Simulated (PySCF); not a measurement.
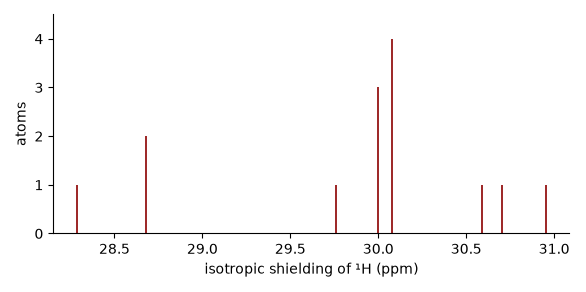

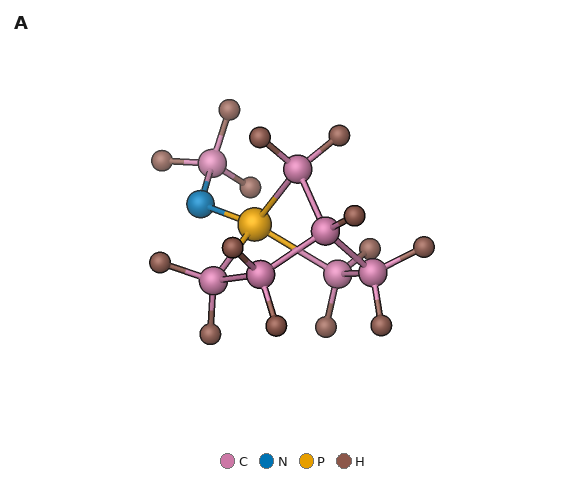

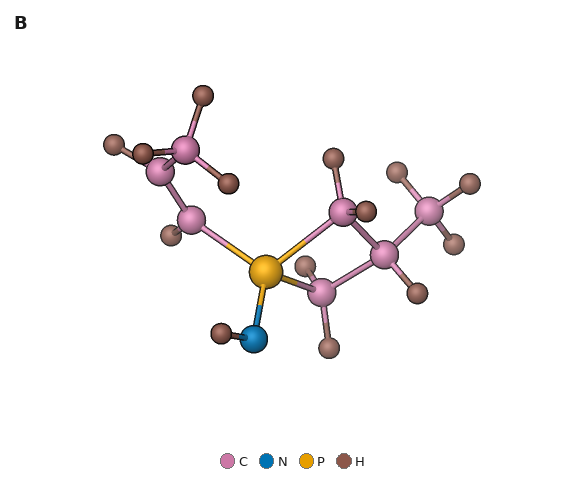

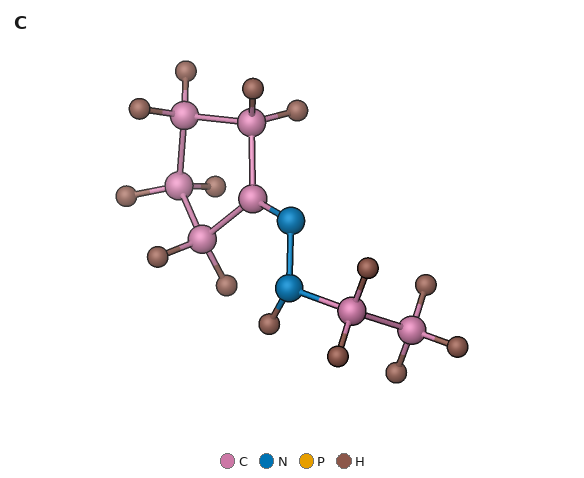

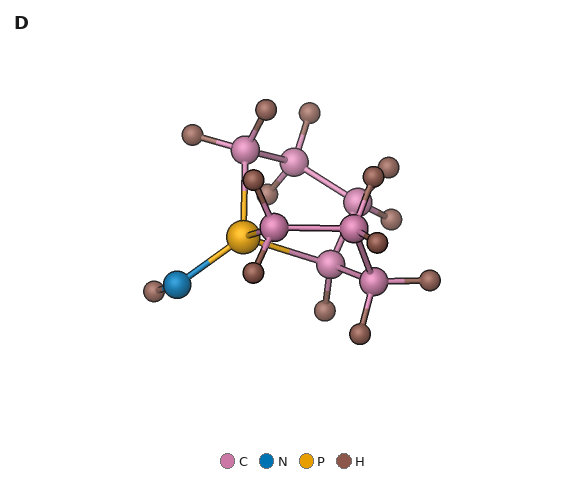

The sticks are computed shieldings of one of the molecules, for one fixed geometry (GFN2-xTB) with near-equal lines merged to their mean. Low shielding means a high chemical shift. Method: GIAO PBE0/pcSseg-1 NMR shielding, non-relativistic, gas phase (PySCF 2.14.0).

Question: Match the spectrum to a structure.

Answer: A, `CN=[P@]12CC[C@H](CC1)C2`. Its 14 H atoms give lines at 28.29, 28.68 (2 atoms), 29.76, 30.00 (3 atoms), 30.08 (4 atoms), 30.59, 30.70, 30.95 ppm.

The geometry is semi-empirical. Around P such bond lengths and angles can be off by a tenth of an ångström or more and by several degrees, and values that hang on the shape move with them.

Timing: 4 timed runs behind this (PBE0/pcSseg-1 NMR shielding; inputs of 23 atoms) took 2.3 to 2.6 min of wall time each, on one thread (processor not recorded).
